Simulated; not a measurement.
# Cu2H3: what a guessed cell relaxes into, part 3 of 3

Aim: relax a trial structure of Cu2H3 and see where it ends.

DFT PBE, scalar-relativistic, plane waves, PAW. The steps go on from the part before.

## 4. Final relaxation

The end of the coarse run is made exact in the group found at a tolerance of 0.06 Å and reduced to its primitive cell.

The input, input.yaml:

```yaml
crystal:
  lattice:
    - [-1.7242882301, 1.7242882301, 4.0363517604]
    - [1.7242882301, -1.7242882301, 4.0363517604]
    - [1.7242882301, 1.7242882301, -4.0363517604]
  atoms:
    - { symbol: Cu, position: [0.8014197815, 0.8014197815, 0.0] }
    - { symbol: Cu, position: [0.1985802185, 0.1985802185, 0.0] }
    - { symbol: H, position: [0.0, 0.0, 0.0] }
    - { symbol: H, position: [0.25, 0.75, 0.5] }
    - { symbol: H, position: [0.75, 0.25, 0.5] }
basis:
  ecutwfc: 420
kpoints:
  mp_grid: { grid: [16, 16, 16] }
hamiltonian:
  xc: pbe
scf:
  occupations: { method: gaussian, width: 0.1 }
output:
  forces: true
  stress: true
  eigenvalues: true
relax:
  adjacent_minimum: "off"
  f_tol: 0.01
  max_steps: 80
  cell: { stress_tol: 0.05 }
```

Launch:

```
> dft run input.yaml --threads 1 --pin off --max-ram 2560MiB --backend cpu --events-out ev --progress --plain --runs-dir out
```

Standard output:

```text
Warning: RAYON_NUM_THREADS=1 ignored (pool sized by the plan → 1); use --threads N
Engine: dft, x86_64-unknown-linux-gnu
Pseudopotentials: kind: paw
Pseudopotential: Cu, paw, valence charge 19, recommended cutoff 420 eV (normal), Cu.paw
Pseudopotential: H, paw, valence charge 1, recommended cutoff 420 eV (normal), H.paw
Functional definition: PBE
  parameter kappa = 0.804
  parameter beta = 0.06672455060314922
  exchange = pbe_x(kappa = kappa, mu = beta*pi^2/3)
  correlation = pbe_c(beta = beta)
Crystal: 5 atoms, lattice volume = 48.003 Å³
Basis set: ecut = 420 eV, 925 PW (Γ), exchange–correlation on 64×64×64 points (8 copies of the dense FFT grid, shifted against one another)
Bands: 26, of which v1, the nominal top of the filled ones, is band 21 counted from 1 (20 counted from 0)
Symmetry: 16 space group operations
Space group: I4/mmm (ITA 139), of the structure as read, at distance tolerance 3.6e-5 Å
k-points: 349 of 4096
Non-local potential: Cu, projectors of the file, l = 0: 3, l = 1: 2, l = 2: 3, l = 3: 1
Non-local potential: H, projectors of the file, l = 0: 2, l = 1: 1
PAW form: soft (Blöchl's): semilocal exchange-correlation on the pseudo side does not see the compensation charge
PAW one-centre angular grid: Cu, 590 points (default); XC on 64 Gauss nodes
PAW one-centre angular grid: H, 110 points (default); XC on 64 Gauss nodes
Initial density: superposition of atomic densities (neutral atoms: chi_scale 0, normalization atom), corrected by the library's trained network
Initial wavefunctions: pseudopotential atomic-orbital guess
Functional: x = pbe(κ = 0.804, μ = 0.2195149727645171), c = pbe(β = 0.06672455060314922)
SCF iter   1: F=—  HF=-13296.623820 eV  |F-HF|=—  |Δ(HF+E_count)|=         —  Δρ=6.48e-3  dr2=1.10e-2  ethr=1.77e-3  ⟨swp⟩=5.5  Hψ=36310  notcnv=0
preconditioner: auto → LDOS  [metal: Δε(μ)=0.015 eV  Ē_g=9.898 eV  σ=0.100 eV  W_gap=0.08  n_scr=14 (ndim 8)  ℏωp=26.8 eV  f_vac=0.195  D(μ)=1.02/eV (n_scr^D=2)  β→1.0]
SCF iter   2: F=—  HF=-13296.627932 eV  |F-HF|=—  |Δ(HF+E_count)|=   4.11e-3  Δρ=8.70e-3  dr2=1.95e-2  ethr=2.67e-5  ⟨swp⟩=2.0  Hψ=20486  notcnv=0  defer=375
SCF iter   3: F=—  HF=-13296.623793 eV  |F-HF|=—  |Δ(HF+E_count)|=   4.14e-3  Δρ=4.85e-3  dr2=6.32e-3  ethr=2.67e-5  ⟨swp⟩=2.0  Hψ=17296  notcnv=0  defer=375
SCF iter   4: F=—  HF=-13296.622338 eV  |F-HF|=—  |Δ(HF+E_count)|=   1.45e-3  Δρ=1.71e-3  dr2=7.99e-4  ethr=1.54e-5  ⟨swp⟩=2.2  Hψ=14019  notcnv=0  defer=140
SCF iter   5: F=—  HF=-13296.622126 eV  |F-HF|=—  |Δ(HF+E_count)|=   2.12e-4  Δρ=2.96e-4  dr2=2.58e-5  ethr=1.95e-6  ⟨swp⟩=2.0  Hψ=11921  notcnv=0  defer=137
SCF iter   6: F=—  HF=-13296.622117 eV  |F-HF|=—  |Δ(HF+E_count)|=   9.02e-6  Δρ=2.36e-5  dr2=1.88e-7  ethr=6.28e-8  ⟨swp⟩=2.0  Hψ=12414  notcnv=0  defer=97
SCF iter   7: F=-13296.622117 eV  HF=-13296.622117 eV  |F-HF|=1.41e-9  |Δ(HF+E_count)|=   3.31e-9  Δρ=5.15e-6  dr2=7.21e-9  ethr=2.44e-10  ⟨swp⟩=7.6  Hψ=35844  notcnv=0
SCF 1 converged in 7 iterations: F = -13296.622117 eV  dr2 = 7.21e-9
relax step   1: F+E_penalty+E_count = -13296.62211661 eV  Δ(F+E_penalty+E_count) = +0.000e0 eV  max|allowed force component| = 7.692e-2 eV/Å  Δτ_max = 0.0000 Å  P = +0.262 GPa  Ω = 48.003 Å³  (7 SCF iters, dr2 threshold 1.00e-7 eV, accepted)
Crystal: 5 atoms, lattice volume = 48.201 Å³
Initial density: handed on by an earlier stage of this run
Initial wavefunctions: those handed on with the density
iter 1 solved again at ethr=7.31e-6 eV; its pass at ethr=3.10e-3 eV (dr2=3.00e-3 eV) is discarded
SCF iter   1: F=—  HF=-13296.631719 eV  |F-HF|=—  |Δ(HF+E_count)|=         —  Δρ=3.54e-3  dr2=2.99e-3  ethr=7.31e-6  ⟨swp⟩=1.6  Hψ=45079  notcnv=0
preconditioner: auto → LDOS  [metal: Δε(μ)=0.012 eV  Ē_g=9.935 eV  σ=0.100 eV  W_gap=0.07  n_scr=14 (ndim 8)  ℏωp=26.7 eV  f_vac=0.199  D(μ)=0.84/eV (n_scr^D=2)  β→1.0]
SCF iter   2: F=—  HF=-13296.630623 eV  |F-HF|=—  |Δ(HF+E_count)|=   1.10e-3  Δρ=1.28e-3  dr2=6.23e-4  ethr=7.30e-6  ⟨swp⟩=2.3  Hψ=15562  notcnv=0
SCF iter   3: F=—  HF=-13296.630440 eV  |F-HF|=—  |Δ(HF+E_count)|=   1.83e-4  Δρ=8.59e-4  dr2=1.95e-4  ethr=1.52e-6  ⟨swp⟩=2.4  Hψ=14786  notcnv=0
SCF iter   4: F=—  HF=-13296.630376 eV  |F-HF|=—  |Δ(HF+E_count)|=   6.36e-5  Δρ=9.80e-5  dr2=1.85e-6  ethr=4.76e-7  ⟨swp⟩=2.0  Hψ=12588  notcnv=0
SCF iter   5: F=-13296.630377 eV  HF=-13296.630377 eV  |F-HF|=2.33e-8  |Δ(HF+E_count)|=   9.97e-7  Δρ=3.26e-5  dr2=2.92e-7  ethr=1.22e-9  ⟨swp⟩=5.1  Hψ=38646  notcnv=0
SCF 2 converged in 5 iterations: F = -13296.630377 eV  dr2 = 2.92e-7
relax step   2: F+E_penalty+E_count = -13296.63037713 eV  Δ(F+E_penalty+E_count) = -8.261e-3 eV  max|allowed force component| = 8.692e-2 eV/Å  Δτ_max = 0.0157 Å  P = +0.115 GPa  Ω = 48.201 Å³  energy of the carried Pulay correction = -2.292e-4 eV  (5 SCF iters, dr2 threshold 5.00e-7 eV, accepted)
Crystal: 5 atoms, lattice volume = 48.574 Å³
Basis set: ecut = 420 eV, 947 PW (Γ), exchange–correlation on 64×64×64 points (8 copies of the dense FFT grid, shifted against one another)
iter 1 solved again at ethr=8.38e-5 eV; its pass at ethr=3.10e-3 eV (dr2=3.43e-2 eV) is discarded
SCF iter   1: F=—  HF=-13296.656115 eV  |F-HF|=—  |Δ(HF+E_count)|=         —  Δρ=1.24e-2  dr2=3.48e-2  ethr=8.38e-5  ⟨swp⟩=2.0  Hψ=50183  notcnv=0
preconditioner: auto → LDOS  [metal: Δε(μ)=0.010 eV  Ē_g=9.895 eV  σ=0.100 eV  W_gap=0.06  n_scr=14 (ndim 8)  ℏωp=26.6 eV  f_vac=0.201  D(μ)=0.94/eV (n_scr^D=2)  β→1.0]
SCF iter   2: F=—  HF=-13296.642895 eV  |F-HF|=—  |Δ(HF+E_count)|=   1.32e-2  Δρ=3.68e-3  dr2=7.61e-3  ethr=8.38e-5  ⟨swp⟩=2.1  Hψ=17475  notcnv=0
SCF iter   3: F=—  HF=-13296.640030 eV  |F-HF|=—  |Δ(HF+E_count)|=   2.86e-3  Δρ=1.91e-3  dr2=9.56e-4  ethr=1.86e-5  ⟨swp⟩=2.0  Hψ=13418  notcnv=0
SCF iter   4: F=—  HF=-13296.639802 eV  |F-HF|=—  |Δ(HF+E_count)|=   2.29e-4  Δρ=7.72e-4  dr2=1.51e-4  ethr=2.33e-6  ⟨swp⟩=2.9  Hψ=16869  notcnv=0
SCF iter   5: F=—  HF=-13296.639775 eV  |F-HF|=—  |Δ(HF+E_count)|=   2.71e-5  Δρ=2.31e-4  dr2=1.37e-5  ethr=3.68e-7  ⟨swp⟩=2.3  Hψ=13453  notcnv=0
SCF iter   6: F=-13296.639773 eV  HF=-13296.639773 eV  |F-HF|=3.08e-7  |Δ(HF+E_count)|=   1.78e-6  Δρ=3.27e-5  dr2=2.90e-7  ethr=1.22e-9  ⟨swp⟩=5.1  Hψ=41053  notcnv=0
SCF 3 converged in 6 iterations: F = -13296.639773 eV  dr2 = 2.90e-7
relax step   3: F+E_penalty+E_count = -13296.63977252 eV  Δ(F+E_penalty+E_count) = -9.395e-3 eV  max|allowed force component| = 2.308e-3 eV/Å  Δτ_max = 0.0571 Å  P = -0.221 GPa  Ω = 48.574 Å³  energy of the carried Pulay correction = -6.593e-4 eV  (6 SCF iters, dr2 threshold 5.00e-7 eV, accepted)
Crystal: 5 atoms, lattice volume = 48.449 Å³
Basis set: ecut = 420 eV, 927 PW (Γ), exchange–correlation on 64×64×64 points (8 copies of the dense FFT grid, shifted against one another)
iter 1 solved again at ethr=1.61e-6 eV; its pass at ethr=3.10e-3 eV (dr2=6.59e-4 eV) is discarded
SCF iter   1: F=—  HF=-13296.640473 eV  |F-HF|=—  |Δ(HF+E_count)|=         —  Δρ=1.66e-3  dr2=6.60e-4  ethr=1.61e-6  ⟨swp⟩=2.1  Hψ=44223  notcnv=0
preconditioner: auto → LDOS  [metal: Δε(μ)=0.012 eV  Ē_g=9.906 eV  σ=0.100 eV  W_gap=0.07  n_scr=14 (ndim 8)  ℏωp=26.7 eV  f_vac=0.198  D(μ)=0.93/eV (n_scr^D=2)  β→1.0]
SCF iter   2: F=—  HF=-13296.640331 eV  |F-HF|=—  |Δ(HF+E_count)|=   1.41e-4  Δρ=1.21e-3  dr2=4.09e-4  ethr=1.61e-6  ⟨swp⟩=2.0  Hψ=15514  notcnv=0
SCF iter   3: F=—  HF=-13296.640258 eV  |F-HF|=—  |Δ(HF+E_count)|=   7.31e-5  Δρ=7.37e-4  dr2=1.47e-4  ethr=9.97e-7  ⟨swp⟩=2.1  Hψ=14735  notcnv=0
SCF iter   4: F=—  HF=-13296.640222 eV  |F-HF|=—  |Δ(HF+E_count)|=   3.62e-5  Δρ=1.95e-4  dr2=1.02e-5  ethr=3.58e-7  ⟨swp⟩=2.0  Hψ=12045  notcnv=0
SCF iter   5: F=-13296.640219 eV  HF=-13296.640219 eV  |F-HF|=2.16e-7  |Δ(HF+E_count)|=   2.62e-6  Δρ=2.51e-5  dr2=1.79e-7  ethr=9.76e-10  ⟨swp⟩=3.5  Hψ=37509  notcnv=0
SCF 4 converged in 5 iterations: F = -13296.640219 eV  dr2 = 1.79e-7
relax step   4: F+E_penalty+E_count = -13296.64021925 eV  Δ(F+E_penalty+E_count) = -4.467e-4 eV  max|allowed force component| = 7.379e-3 eV/Å  Δτ_max = 0.0067 Å  P = -0.032 GPa  Ω = 48.449 Å³  energy of the carried Pulay correction = -5.152e-4 eV  (5 SCF iters, dr2 threshold 4.00e-7 eV, accepted)
Crystal: 5 atoms, lattice volume = 48.430 Å³
iter 1 solved again at ethr=2.48e-8 eV; its pass at ethr=3.10e-3 eV (dr2=1.02e-5 eV) is discarded
SCF iter   1: F=—  HF=-13296.640252 eV  |F-HF|=—  |Δ(HF+E_count)|=         —  Δρ=1.79e-4  dr2=1.01e-5  ethr=2.48e-8  ⟨swp⟩=2.0  Hψ=42579  notcnv=0
preconditioner: auto → LDOS  [metal: Δε(μ)=0.000 eV  Ē_g=9.910 eV  σ=0.100 eV  W_gap=0.00  n_scr=14 (ndim 8)  ℏωp=26.7 eV  f_vac=0.198  D(μ)=0.91/eV (n_scr^D=2)  β→1.0]
SCF iter   2: F=—  HF=-13296.640255 eV  |F-HF|=—  |Δ(HF+E_count)|=   2.73e-6  Δρ=2.25e-4  dr2=1.31e-5  ethr=2.48e-8  ⟨swp⟩=2.0  Hψ=15493  notcnv=0
SCF iter   3: F=—  HF=-13296.640253 eV  |F-HF|=—  |Δ(HF+E_count)|=   2.55e-6  Δρ=1.11e-4  dr2=3.34e-6  ethr=2.48e-8  ⟨swp⟩=2.0  Hψ=15308  notcnv=0
SCF iter   4: F=—  HF=-13296.640252 eV  |F-HF|=—  |Δ(HF+E_count)|=   9.00e-7  Δρ=2.90e-5  dr2=2.34e-7  ethr=8.16e-9  ⟨swp⟩=2.0  Hψ=12212  notcnv=0
SCF iter   5: F=-13296.640252 eV  HF=-13296.640252 eV  |F-HF|=2.74e-9  |Δ(HF+E_count)|=   6.30e-8  Δρ=3.39e-6  dr2=3.40e-9  ethr=6.60e-11  ⟨swp⟩=3.0  Hψ=37068  notcnv=0
SCF 5 converged in 5 iterations: F = -13296.640252 eV  dr2 = 3.40e-9
relax step   5: F+E_penalty+E_count = -13296.64025171 eV  Δ(F+E_penalty+E_count) = -3.246e-5 eV  max|allowed force component| = 2.983e-3 eV/Å  Δτ_max = 0.0004 Å  P = -0.004 GPa  Ω = 48.430 Å³  energy of the carried Pulay correction = -4.929e-4 eV  (5 SCF iters, dr2 threshold 2.71e-8 eV, accepted)
Basis set: ecut = 420 eV, 927 PW (Γ), exchange–correlation on 72×72×72 points (8 copies of the dense FFT grid, shifted against one another)
Initial wavefunctions: pseudopotential atomic-orbital guess (no wavefunctions were taken with the density)
iter 1 solved again at ethr=4.88e-8 eV; its pass at ethr=3.10e-3 eV (dr2=2.00e-5 eV) is discarded
SCF iter   1: F=—  HF=-13296.632281 eV  |F-HF|=—  |Δ(HF+E_count)|=         —  Δρ=8.43e-4  dr2=1.25e-5  ethr=4.88e-8  ⟨swp⟩=3.3  Hψ=59051  notcnv=0
preconditioner: auto → LDOS  [metal: Δε(μ)=0.000 eV  Ē_g=9.915 eV  σ=0.100 eV  W_gap=0.00  n_scr=14 (ndim 8)  ℏωp=26.7 eV  f_vac=0.198  D(μ)=0.91/eV (n_scr^D=2)  β→1.0]
SCF iter   2: F=—  HF=-13296.640780 eV  |F-HF|=—  |Δ(HF+E_count)|=   8.50e-3  Δρ=3.05e-4  dr2=3.00e-5  ethr=3.05e-8  ⟨swp⟩=2.9  Hψ=17855  notcnv=0
SCF iter   3: F=—  HF=-13296.640776 eV  |F-HF|=—  |Δ(HF+E_count)|=   3.85e-6  Δρ=1.42e-4  dr2=4.99e-6  ethr=3.05e-8  ⟨swp⟩=2.1  Hψ=15670  notcnv=0
SCF iter   4: F=—  HF=-13296.640774 eV  |F-HF|=—  |Δ(HF+E_count)|=   2.95e-6  Δρ=2.23e-5  dr2=3.11e-7  ethr=1.22e-8  ⟨swp⟩=2.5  Hψ=14603  notcnv=0
SCF iter   5: F=—  HF=-13296.640773 eV  |F-HF|=—  |Δ(HF+E_count)|=   4.77e-7  Δρ=6.24e-6  dr2=3.01e-8  ethr=7.59e-10  ⟨swp⟩=2.1  Hψ=12644  notcnv=0
SCF iter   6: F=—  HF=-13296.640773 eV  |F-HF|=—  |Δ(HF+E_count)|=   6.86e-8  Δρ=1.09e-6  dr2=9.08e-10  ethr=7.35e-11  ⟨swp⟩=2.0  Hψ=13191  notcnv=0
SCF iter   7: F=-13296.640773 eV  HF=-13296.640773 eV  |F-HF|=1.09e-11  |Δ(HF+E_count)|=   2.46e-9  Δρ=1.97e-7  dr2=1.89e-11  ethr=1.00e-12  ⟨swp⟩=3.0  Hψ=36899  notcnv=0
the search or the solves at the SCF's close seem to have found levels that the self-consistency loop had missed (the run counts 1). By its estimate they hold under 1e-12 electrons; where the run keeps them, the occupations were computed again with them
SCF 6 converged in 7 iterations: F = -13296.640773 eV  dr2 = 1.89e-11
relax step   6: F+E_penalty+E_count = -13296.64077311 eV  Δ(F+E_penalty+E_count) = -5.214e-4 eV  max|allowed force component| = 3.030e-3 eV/Å  Δτ_max = 0.0000 Å  P = +0.003 GPa  Ω = 48.430 Å³  stress off target by 1.30e-2 GPa  SCF on the basis re-selected at this cell (its energy is not comparable with the rows above)  (7 SCF iters)
basis re-selected at this cell: Δ(F+E_penalty+E_count) = -5.214e-4 eV, ΔP = +0.008 GPa vs the last step (what re-selecting the basis moved, of the pressure what is left beyond the Pulay correction that the steps carried, after the strain that the cell walked since its last selection, with what the two solves' SCF thresholds leave and, on support functions, any second-order correction that the steps lacked; it is no measure of the basis error at this ecutwfc). The dense FFT grid was sized anew with the basis: this SCF ran on 36×36×36 points, the steps before it on 32×32×32, so part of this shift can come from that change (see relax.cell in the input reference). This SCF's stress stands 1.30e-2 GPa from its target on what of the cell is left free (relax.cell.stress_tol is 5.00e-2 GPa) and its largest allowed force component is 3.03e-3 eV/Å (relax.f_tol is 1.00e-2 eV/Å): within both
SCF converged after 7 iterations
Free energy (F): -13296.640773 eV
Harris-Foulkes:  -13296.640773 eV  (|F-HF|=1.09e-11)
Internal energy: -13296.636212 eV  (E = F + TS)
E sigma→0 (E₀):  -13296.638492 eV
Entropy (-TS):   -0.004562 eV (-0.912 meV/atom)
Fermi energy:    6.673010 eV
--- Per-component energies (eV) ---
  E_band       = -1093.768045
  E_kinetic    = 637.823595
  E_local      = -11314.678483  (includes V_loc(G=0)·N_el)
  E_nonlocal   = 786.547592
  E_hartree    = 4984.443077
  E_xc         = -204.540842
  E_vxc        = -263.936826  (∫ρ·V_xc dr)
  E_paw        = -3328.843571  (= ΣΔE_a)
  E_vpaw       = -908.407431  (= ΣTr[D̂ρ^β])
  E_aug_tail   = -0.002846  (compensation charges beyond the density's cutoff)
  E_ewald      = -4857.384733
  E_smearing   = -0.004562  (= −TS)
  E_closure    = -0.000000  (closes the sum)
  Σ components = -13296.640773   (vs F -13296.640773, Δ=0.00e0)
--- Forces (eV/Å), atoms counted from 1 ---
  atom   1  Cu     0.00000000     0.00000000     0.00303041
  atom   2  Cu     0.00000000     0.00000000    -0.00303041
  atom   3  H     -0.00000000     0.00000000    -0.00000000
  atom   4  H      0.00000000    -0.00000000     0.00000000
  atom   5  H      0.00000000     0.00000000     0.00000000
  max |Σ_I F_I| component: 1.39e-17 eV/Å
--- Stress (GPa, compression-positive) ---
       -0.001561       0.000000       0.000000
        0.000000      -0.001561       0.000000
        0.000000       0.000000       0.012998
  P = ⅓ Tr σ = 0.0033 GPa (0.033 kbar)
--- Band table (eV; the first three rows and the last of 349) ---
  k-point 0: bands = ["-105.7703", "-105.7628", "-63.2154", "-63.2154", "-63.1798", "-63.1798", "-63.0357", "-63.0257", "-2.9162", "0.6807", "1.8926", "3.5187", "3.8159", "4.1213", "4.1213", "4.2580", "4.2580", "4.3963", "4.9106", "7.5773", "9.8169", "10.5107", "12.9879", "12.9879", "15.6706", "17.7668"]
  k-point 1: bands = ["-105.7702", "-105.7630", "-63.2156", "-63.2140", "-63.1815", "-63.1797", "-63.0354", "-63.0257", "-2.8218", "0.6912", "1.9077", "3.4994", "3.7786", "4.1235", "4.1343", "4.2047", "4.2918", "4.4327", "4.9126", "7.5579", "9.9173", "9.9232", "12.5818", "13.7180", "15.3489", "17.3677"]
  k-point 2: bands = ["-105.7698", "-105.7634", "-63.2163", "-63.2100", "-63.1863", "-63.1794", "-63.0348", "-63.0260", "-2.5418", "0.7227", "1.9506", "3.4557", "3.6998", "4.1125", "4.1299", "4.1444", "4.3756", "4.4760", "4.9091", "7.4958", "8.9077", "10.2203", "11.7641", "14.7715", "15.1573", "16.1628"]
  k-point 348: bands = ["-105.7702", "-105.7629", "-63.2155", "-63.2155", "-63.1797", "-63.1797", "-63.0334", "-63.0279", "-2.5029", "0.6453", "1.6677", "3.5279", "3.7953", "4.0536", "4.0536", "4.3950", "4.3950", "4.4244", "4.6680", "4.9020", "10.4733", "12.1724", "12.1724", "14.2674", "17.0794", "19.4015"]
--- Relaxed structure (5 steps of the walk, 5 accepted, 1 SCFs on fresh bases) ---
  F+E_penalty+E_count = -13296.64077311 eV   max|allowed force component| = 3.030e-3 eV/Å   (the final SCF, on the basis selected at the relaxed cell)
  cell:  # Å, volume = 48.4295 Å³
    - [-1.6947774432205642, 1.6947774432205642, 4.215266835357971]
    - [1.6947774432205642, -1.6947774432205642, 4.215266835357971]
    - [1.6947774432205642, 1.6947774432205642, -4.215266835357971]
  atoms:
    - { symbol: Cu, position: [0.8095653012731924, 0.8095653012731924, -1.779774246201472e-34] }
    - { symbol: Cu, position: [0.19043469872680743, 0.19043469872680743, -7.531939838864399e-35] }
    - { symbol: H, position: [4.0291415497619706e-21, 4.0291415497621955e-21, 2.0109319055552894e-34] }
    - { symbol: H, position: [0.24999999999999997, 0.7499999999999999, 0.49999999999999994] }
    - { symbol: H, position: [0.7499999999999999, 0.24999999999999997, 0.49999999999999994] }
```

Wall time 4.7 min (1 thread of Intel Xeon at 2.50GHz (Skylake/Cascade Lake), shared host); peak memory 0.65 GiB.

Step by step:

| step | energy from step 1 (eV/cell) | largest force component (eV/Å) | pressure (GPa) | volume (Å³) |
| --- | --- | --- | --- | --- |
| 1 | 0.0000 | 0.0769 | 0.26 | 48.00 |
| 2 | -0.0083 | 0.0869 | 0.11 | 48.20 |
| 3 | -0.0177 | 0.0023 | -0.22 | 48.57 |
| 4 | -0.0181 | 0.0074 | -0.03 | 48.45 |
| 5 | -0.0181 | 0.0030 | 0.00 | 48.43 |
| 6 | -0.0187 | 0.0030 | 0.00 | 48.43 |

Step 1 is the start. Step 6 repeats the geometry before it on a plane-wave basis chosen anew for that cell, so its energy need not be comparable with the rows above.

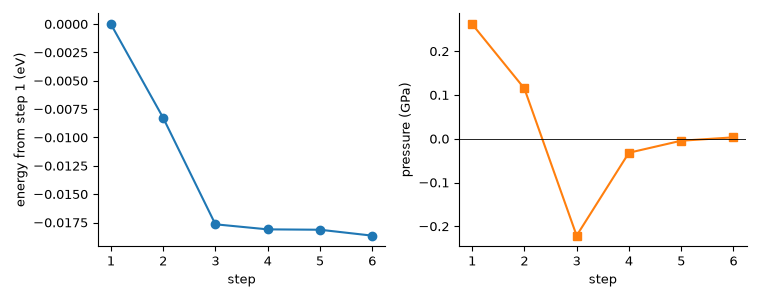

Energy and pressure along the relaxation.

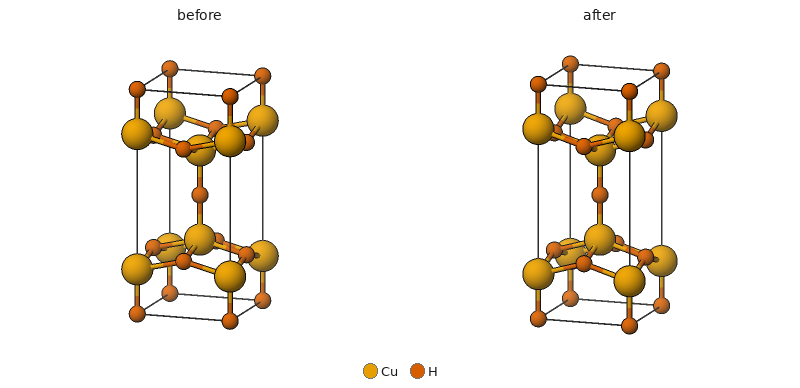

The structure before (left) and after (right) the relaxation, drawn at the same scale.

Lengths and angles in the start's conventional setting:

|  | before | after | change |
| --- | --- | --- | --- |
| a (Å) | 3.449 | 3.390 | -1.7 % |
| b (Å) | 3.449 | 3.390 | -1.7 % |
| c (Å) | 8.073 | 8.431 | +4.4 % |
| volume (Å³/atom) | 9.60 | 9.69 | +0.9 % |
| shortest distance (Å) | 1.603 | 1.605 | +0.1 % |
| space group (0.01 Å) | I4/mmm | I4/mmm | same |

The run keeps the 16 symmetry operations of the start, so it could not have lowered the symmetry.

## 5. Changed: structure, hubbard.sites [{species: Cu, l: d, u_eff: 6.0}], hubbard.double_counting amf

The input, input.yaml:

```yaml
crystal:
  lattice:
    - [-1.6947774432, 1.6947774432, 4.2152668354]
    - [1.6947774432, -1.6947774432, 4.2152668354]
    - [1.6947774432, 1.6947774432, -4.2152668354]
  atoms:
    - { symbol: Cu, position: [0.8095653013, 0.8095653013, 0.0] }
    - { symbol: Cu, position: [0.1904346987, 0.1904346987, 0.0] }
    - { symbol: H, position: [0.0, 0.0, 0.0] }
    - { symbol: H, position: [0.25, 0.75, 0.5] }
    - { symbol: H, position: [0.75, 0.25, 0.5] }
basis:
  ecutwfc: 420
kpoints:
  mp_grid: { grid: [16, 16, 16] }
hamiltonian:
  xc: pbe
  hubbard: { sites: [{ species: Cu, l: d, u_eff: 6.0 }], double_counting: amf }
scf:
  occupations: { method: gaussian, width: 0.1 }
output:
  forces: true
  eigenvalues: true
  stress: true
```

Launch:

```
> dft run input.yaml --threads 1 --pin off --max-ram 2560MiB --backend cpu --events-out ev --progress --plain --runs-dir out
```

Standard output, shortened:

```text
Warning: RAYON_NUM_THREADS=1 ignored (pool sized by the plan → 1); use --threads N
[...]
Cu: projections on atomic orbitals take those of the free atom [Ne] 3s2 3p6 3d10 4s1, of charge +0.00 (hamiltonian.pseudopotentials.projection_atoms); the dataset's partial waves leave at most 2.0e-6 of an orbital's norm unspanned inside its sphere
[...]
  atom   3  H     -0.00000000     0.00000000     0.00000000
  atom   4  H      0.00000000    -0.00000000     0.00000000
  atom   5  H      0.00000000    -0.00000000     0.00000000
[...]
--- Stress (GPa, compression-positive) ---
        0.061683      -0.000000       0.000000
       -0.000000       0.061683       0.000000
        0.000000       0.000000      -0.051703
  P = ⅓ Tr σ = 0.0239 GPa (0.239 kbar)
--- Band table (eV; the first three rows and the last of 349) ---
[... band rows left out ...]
[...]
Occupation matrices written to <dir>
```

Run time: 78 s. Hardware: 1 thread of Intel Xeon at 2.50GHz (Skylake/Cascade Lake), shared host; peak memory 0.82 GiB.

```csv
run,ending,energy change,pressure (GPa),gap (eV),force (eV/Å),cycles,time
step 4,converged,0,0.0,0.00,0.00,-,4.7 min
variant,converged,-6.8 meV/atom (Hubbard term changed: no physical gain or loss),0.0,0.00,0.00,10,78 s
```

Changing the Hubbard U and double counting of the Hubbard term moves the energy by -6.8 meV/atom. The U term adds an energy of its own, so the shift says nothing about which run is better.

## 6. Summary of results

This closing draws on all 3 parts. Changes of volume or cell count from the first structure of part 1.

| quantity | value |
| --- | --- |
| symmetry at the end (tolerance 0.05 Å) | space group I4/mmm (No. 139) |
| conventional cell | a = 3.390 Å, b = 3.390 Å, c = 8.431 Å, α = 90.00°, β = 90.00°, γ = 90.00° |
| volume | 9.69 Å³/atom |
| energy over the elements (uncorrected; H, N, O, F and Cl as molecules) | +0.27 eV/atom |
| gap on the mesh | none (metal) |

What this shows: The space group I4/mmm (No. 139) is kept, and the volume per atom grows by 21.2 % from the first guess. With a positive formation energy it can't be a ground state. No finished test with a distortion of lower symmetry is shown, so the end may be a saddle point.
